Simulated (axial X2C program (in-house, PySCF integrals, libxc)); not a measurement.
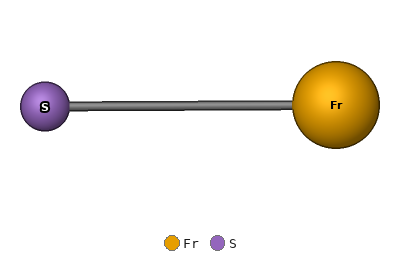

*The molecule at the reference distance of 3.815 Å.*

## Relativistic diatomic calculation, with input and output: FrS⁺

FrS⁺, single determinant with Ω = 1. Computed at this level: PBE0, two-component X2C with atomic mean-field Coulomb and Gaunt terms, Fr dyall-cv3z, S dyall-av3z (cores contracted) (axial X2C program (in-house, PySCF integrals, libxc)).

Log:
```
two-component X2C + atomic mean field  PBE0
basis functions 243  fitting functions 1243  grid points 5087
iter        total energy     max residual
   1     -24679.486258852     4.84e-05
   2     -24679.486258852     2.52e-06
converged
one-electron -33962.75557590  Coulomb 9579.61155236  exact exchange -114.32315891  xc functional -350.06928482  nuclear repulsion 193.08379491  atomic mean-field constant -25.03358650
```

The points of the curve:

| R (Å) | E (hartree) | dipole (D; origin at the first atom, positive when the second is positive) | highest filled (eV) | lowest empty (eV) |
| --- | --- | --- | --- | --- |
| 3.586 | −24679.485773 | 1.57 | −11.64 | −8.44 |
| 3.700 | −24679.486197 | 1.50 | −11.53 | −8.32 |
| 3.815 | −24679.486259 | 1.43 | −11.42 | −8.21 |
| 3.949 | −24679.486033 | 1.36 | −11.29 | −8.08 |
| 4.082 | −24679.485620 | 1.28 | −11.17 | −7.96 |
| 4.254 | −24679.484944 | 1.19 | −11.01 | −7.82 |

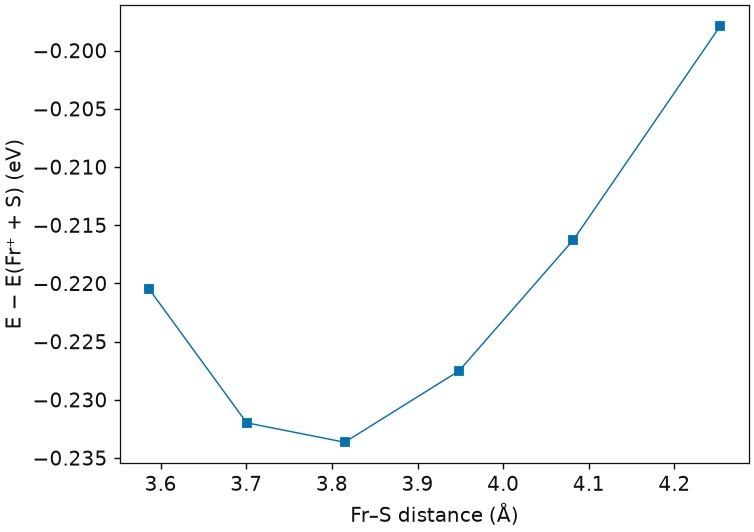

*Energy at 6 bond lengths, for one set of occupations held fixed; the line joins the points.*

A polynomial of degree 4 through 6 points gives rₑ = 3.780 Å, ωₑ = 73.61 cm⁻¹, ωₑxₑ = 0.88 cm⁻¹ and Bₑ = 0.04218 cm⁻¹. The minimum lies 0.23 eV below Fr⁺ + S, each computed as one determinant at the same level.

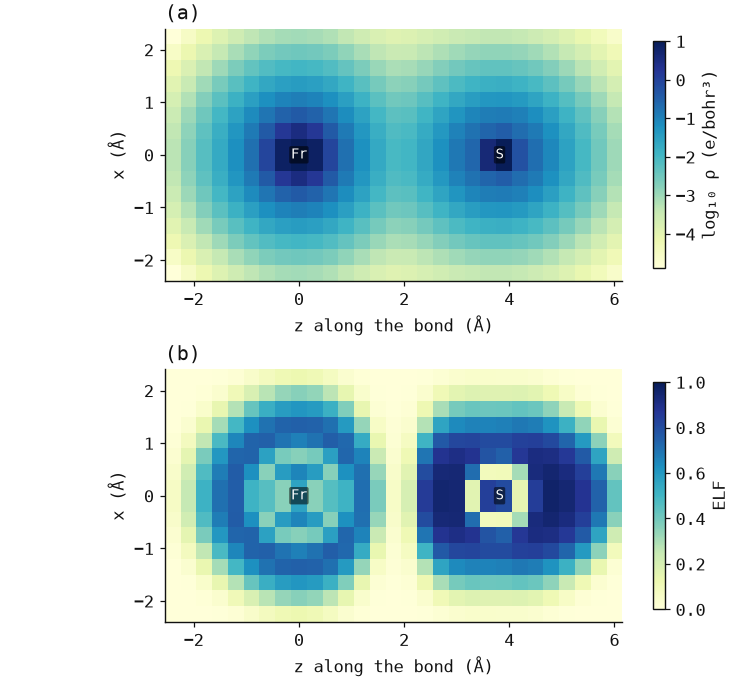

*(a) electron density on a logarithmic scale; (b) electron localisation function, in a plane that holds the axis, at 3.81 Å, on points 0.3 Å apart (one half computed, the other mirrored); the structure near the nuclei is finer than these points.*

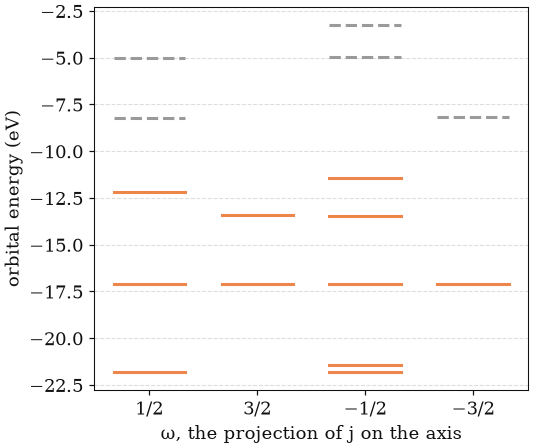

*Orbital energies near the frontier at 3.81 Å, filled (solid) and empty (dashed).*

The highest filled spinor (−1/2; 94 % S p, 2 % Fr d) lies at −11.42 eV, the lowest empty one (1/2; 98 % S p) at −8.21 eV.

Input file:
```
{"zs": [87, 16], "q": 1, "bas": ["dyall-cv3z", "dyall-av3z"], "levels": ["PBE0", "HF", "r2SCAN0"], "cc": true, "r0": 3.12, "thr": -2.0, "nmax": 90, "npts": 10, "nst": 2, "ntry": 6}
```

The line is the task of a batch: nuclear charges, charge, bases, the levels to run, a first guess of the distance and further settings. This report covers PBE0 with spin-orbit coupling. The log is that of the reference distance 3.815 Å, started from orbitals converged before.

The run was one of a batch that the task file lists, launched with:
```bash
python <driver script> task.json out
```

Key numbers:

- outcome: converged
- bond length rₑ: 3.780 Å
- ωₑ: 73.61 cm⁻¹
- energy at the minimum: −24679.48627 hartree
- depth below the fragments: 0.23 eV
- hardware: 1 thread of Arm Neoverse V2, 24 GiB of memory available, shared host
- wall time: 7.7 s
- peak memory: 1 GiB

Notes:

To bear in mind: 6 of the 10 points asked for were kept.
